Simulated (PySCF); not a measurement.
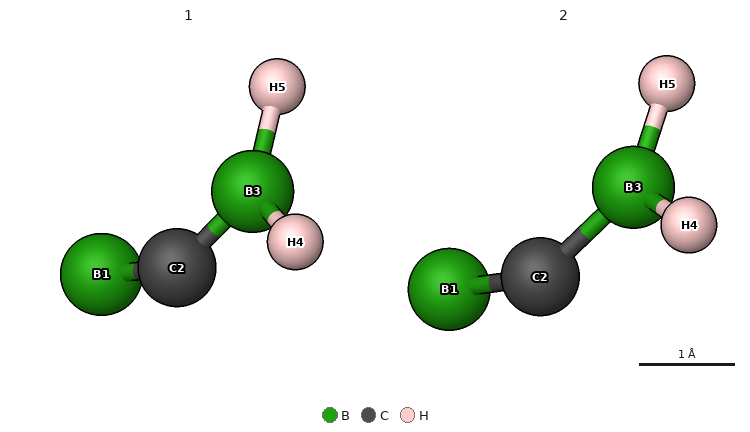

Two geometries of CH2B2, drawn at one scale. One is the start of a relaxation, the other its converged end. The picture is a ball-and-stick view, seen from a free direction.

These are results of RKS PBE-D4/def2-SVP, density fitting (PySCF), not measurements. 

Q: Which geometry has the lower energy?

A: Structure 2 is the relaxed one. The largest move after the best rigid fit is that of B1, 0.40 Å. Largest moves by element: B 0.40 Å, H 0.28 Å, C 0.17 Å. Near-neighbour distances that change, for instance: B1–B3 2.222 → 2.708 Å, C2–B3 1.187 → 1.440 Å, B1–C2 1.219 → 1.449 Å, B3–H4 1.186 → 1.241 Å. Bond angles that change, for instance: H4–B3–H5 131.5° → 115.5°, C2–B3–H4 101.3° → 112.5°, C2–B3–H5 127.3° → 132.0°. After 19 geometry steps the energy has fallen by 358.1 kJ/mol.

The PySCF run behind this (5 atoms in its input) took 38 s on 2 threads of Intel Xeon 6975P-C. The host was shared, so the time is rough.
